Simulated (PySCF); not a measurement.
```xyz
20
charge 0, multiplicity 1
C     2.2034   -1.4551    0.7348
C     2.0506   -0.1017    0.0129
O     0.8724   -0.0678   -0.6874
Si   -0.3214    1.0519   -0.6642
N    -0.0550    2.4917    0.1526
C    -1.8471    0.1751    0.0226
C    -2.3956   -1.0022   -0.8005
H     2.3741   -2.3053    0.0632
H     1.3109   -1.6434    1.2793
H     3.0447   -1.3955    1.4717
H     2.9916   -0.0122   -0.5461
H     2.0278    0.7246    0.7343
H    -0.4714    1.4083   -2.0145
H    -0.9266    3.0602    0.1732
H     0.4887    2.7217    0.9986
H    -1.7461   -0.1555    1.1347
H    -2.5830    0.9942   -0.0595
H    -1.6516   -1.8515   -0.7579
H    -3.3521   -1.3473   -0.3652
H    -2.4262   -0.7366   -1.8345
```

Geometry: a frame of a GFN2-xTB molecular-dynamics simulation, not a minimum.

Describe the molecule in this file.

It has 20 atoms: 4 carbon, 13 hydrogen, 1 nitrogen, 1 oxygen and 1 silicon (C4H13NOSi). As SMILES it reads `CCO[Si@H](N)CC`. It has no ring. Among its groups: Si–H bond, Si–O bond, Si–N bond. Coordination, clear cases only: 4 C tetrahedral; 1 O bent; 1 Si tetrahedral.

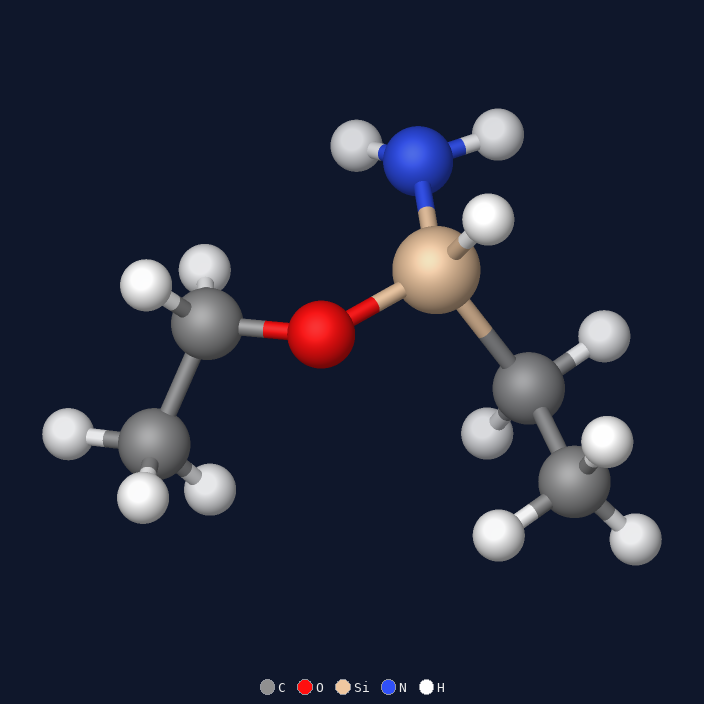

The PBE0/pcSseg-1 NMR shielding run behind this (20 atoms in its input) took 1.8 min of wall time on one thread (processor not recorded).
